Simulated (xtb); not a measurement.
**C2H7Ga (SMILES C[CH2][GaH2]) at GFN0-xTB**

Aim: the vertical singlet–triplet gap of C2H7Ga at GFN0-xTB, from 2 runs. 

The calculation is run with xtb 6.7.1.

11 further runs of the same task are left out: 11 set aside as unsound or not needed.

### Step 1. The structure to begin with

C2H7Ga has 10 atoms, charge 0, and is taken as a singlet. As SMILES, `C[CH2][GaH2]`. Geometry: a GFN2-xTB relaxation, a rough one for these elements and not checked as a minimum.

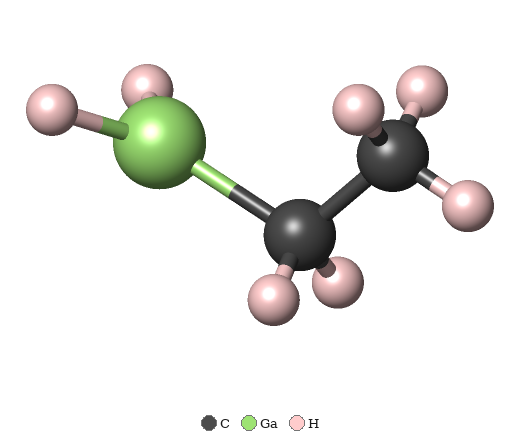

Viewed from a chosen angle; carbon dark grey, gallium green, hydrogen pink.

### Step 2. Energy and gradient at GFN0-xTB

.CHRG reads:

```
0
```

.UHF reads:

```
0
```

geom.xyz reads:

```xyz
10
C2H7Ga
C     -1.058920     0.450370    -0.650420
C     -0.116850    -0.687510    -0.220410
Ga     1.392540    -0.002990     0.967150
H     -1.869060     0.068970    -1.273780
H     -0.515620     1.205970    -1.221510
H     -1.499620     0.937700     0.221790
H     -0.697540    -1.449920     0.316750
H      0.291690    -1.172240    -1.117690
H      1.300680     0.084030     2.548760
H      2.772700     0.565630     0.429370
```

Started as:

```sh
xtb --grad --json --gfn 0 -- geom.xyz > out.txt
```

Standard output (excerpt; [...] marks lines left out):

```text
* xtb version 6.7.1
[...]
          :  # basis functions                  32          :
[...]
          :  # electrons                        18          :
[...]
 Zeroth order Hamiltonian       ...        0 min,  0.000 sec ( 11.458%)
[...]
         ::                     SUMMARY                     ::
         :::::::::::::::::::::::::::::::::::::::::::::::::::::
         :: total energy              -9.373580131745 Eh    ::
         :: gradient norm              0.014982533155 Eh/a0 ::
         :: HOMO-LUMO gap              5.061208521205 eV    ::
         ::.................................................::
         :: H0 energy                 -9.455495515597 Eh    ::
         :: repulsion energy           0.111952125554 Eh    ::
         :: electrostat energy        -0.028145988939 Eh    ::
         :: -> Gsolv                   0.000000000000 Eh    ::
         ::    -> Gsasa                0.000000000000 Eh    ::
         ::    -> Gshift               0.000000000000 Eh    ::
         :: dispersion energy         -0.001890752762 Eh    ::
         :: short-range corr.          0.000000000000 Eh    ::
         :: add. restraining           0.000000000000 Eh    ::
         :: total charge               0.000000000000 e     ::
         :::::::::::::::::::::::::::::::::::::::::::::::::::::
[...]
         9        2.0000           -0.4185039             -11.3881 (HOMO)
        10                         -0.2325079              -6.3269 (LUMO)
[...]
     #   Z          covCN         q      C6AA      α(0)
     1   6 C        3.765    -0.321    30.470     7.963
     2   6 C        3.673    -0.292    29.909     7.926
     3  31 Ga       2.660     0.407   243.241    34.154
     4   1 H        0.924     0.092     1.857     2.131
     5   1 H        0.924     0.080     1.977     2.199
     6   1 H        0.924     0.080     1.981     2.201
     7   1 H        0.923     0.071     2.072     2.251
     8   1 H        0.923     0.071     2.071     2.250
     9   1 H        0.894    -0.094     5.376     3.628
    10   1 H        0.894    -0.094     5.377     3.629
[...]
     #   Z sym  total        # sym  WBO       # sym  WBO       # sym  WBO
 ---------------------------------------------------------------------------
     1   6 C    3.979 --     2 C    1.022     4 H    0.981     5 H    0.975
                             6 H    0.975
     2   6 C    3.763 --     1 C    1.022     8 H    0.956     7 H    0.955
                             3 Ga   0.777
     3  31 Ga   2.547 --    10 H    0.829     9 H    0.828     2 C    0.777
     4   1 H    0.989 --     1 C    0.981
     5   1 H    0.984 --     1 C    0.975
     6   1 H    0.984 --     1 C    0.975
     7   1 H    0.991 --     2 C    0.955
     8   1 H    0.991 --     2 C    0.956
     9   1 H    0.865 --     3 Ga   0.828
    10   1 H    0.865 --     3 Ga   0.829
 ---------------------------------------------------------------------------
[...]
          | TOTAL ENERGY               -9.373580131745 Eh   |
          | GRADIENT NORM               0.014982533155 Eh/α |
          | HOMO-LUMO GAP               5.061208521205 eV   |
           -------------------------------------------------
[...]
```

Standard error:

```text
normal termination of xtb
```

Run time: 0.04 s. Hardware: 1 thread of Intel Xeon Platinum 8488C (Sapphire Rapids), shared host.

### Step 3. The triplet, same level

detailed.inp reads:

```
$chrg 0
$spin 2
$end
```

input.xyz reads:

```xyz
10
start
C     -1.058920     0.450370    -0.650420
C     -0.116850    -0.687510    -0.220410
Ga     1.392540    -0.002990     0.967150
H     -1.869060     0.068970    -1.273780
H     -0.515620     1.205970    -1.221510
H     -1.499620     0.937700     0.221790
H     -0.697540    -1.449920     0.316750
H      0.291690    -1.172240    -1.117690
H      1.300680     0.084030     2.548760
H      2.772700     0.565630     0.429370
```

Started as:

```sh
xtb input.xyz --grad --input detailed.inp --gfn0 | tee out.txt
```

Standard output (excerpt; [...] marks lines left out):

```text
* xtb version 6.7.1
[...]
          :  # basis functions                  32          :
[...]
          :  # electrons                        18          :
[...]
 Zeroth order Hamiltonian       ...        0 min,  0.000 sec ( 12.212%)
[...]
         ::                     SUMMARY                     ::
         :::::::::::::::::::::::::::::::::::::::::::::::::::::
         :: total energy              -9.187584141024 Eh    ::
         :: gradient norm              0.113507153836 Eh/a0 ::
         :: HOMO-LUMO gap              1.233544469612 eV    ::
         ::.................................................::
         :: H0 energy                 -9.269499524876 Eh    ::
         :: repulsion energy           0.111952125554 Eh    ::
         :: electrostat energy        -0.028145988939 Eh    ::
         :: -> Gsolv                   0.000000000000 Eh    ::
         ::    -> Gsasa                0.000000000000 Eh    ::
         ::    -> Gshift               0.000000000000 Eh    ::
         :: dispersion energy         -0.001890752762 Eh    ::
         :: short-range corr.          0.000000000000 Eh    ::
         :: add. restraining           0.000000000000 Eh    ::
         :: total charge               0.000000000000 e     ::
         :::::::::::::::::::::::::::::::::::::::::::::::::::::
[...]
        10        1.0000           -0.2325079              -6.3269 (HOMO)
        11                         -0.1871760              -5.0933 (LUMO)
[...]
     #   Z          covCN         q      C6AA      α(0)
     1   6 C        3.765    -0.321    30.470     7.963
     2   6 C        3.673    -0.292    29.909     7.926
     3  31 Ga       2.660     0.407   243.241    34.154
     4   1 H        0.924     0.092     1.857     2.131
     5   1 H        0.924     0.080     1.977     2.199
     6   1 H        0.924     0.080     1.981     2.201
     7   1 H        0.923     0.071     2.072     2.251
     8   1 H        0.923     0.071     2.071     2.250
     9   1 H        0.894    -0.094     5.376     3.628
    10   1 H        0.894    -0.094     5.377     3.629
[...]
          | TOTAL ENERGY               -9.187584141024 Eh   |
          | GRADIENT NORM               0.113507153836 Eh/α |
          | HOMO-LUMO GAP               1.233544469612 eV   |
           -------------------------------------------------
[...]
```

Standard error:

```text
normal termination of xtb
```

Run time: 0.039 s. Hardware: 1 thread of Intel Xeon Platinum 8488C (Sapphire Rapids), shared host.

### Step 4. Results

At GFN0-xTB:

```
                                        quantity         value
                           singlet: total energy   -9.37358 Eh
                          singlet: dipole moment        1.31 D
                            singlet: HOMO energy     -11.39 eV
                            singlet: LUMO energy      -6.33 eV
                          singlet: HOMO–LUMO gap       5.06 eV
                      singlet: dispersion energy  -4.96 kJ/mol
               singlet: largest force on an atom    0.443 eV/Å
         singlet: mean polarisability (D4 model)    68.3 bohr³
                           triplet: total energy   -9.18758 Eh
                          triplet: dipole moment        8.07 D
            triplet: HOMO energy (partly filled)      -6.33 eV
                            triplet: LUMO energy      -5.09 eV
                      triplet: dispersion energy  -4.96 kJ/mol
               triplet: largest force on an atom    5.026 eV/Å
         triplet: mean polarisability (D4 model)    68.3 bohr³
vertical energy of the triplet above the singlet      5.061 eV
```

The method runs without spin polarisation, so open shells lack the exchange term that lowers high spin: such gaps come out too high and can have the wrong sign. The largest force (singlet) is 0.44 eV/Å: the shape isn't a stationary point for this species at this level. At this shape the triplet lies 5.06 eV (488 kJ/mol) above the singlet.
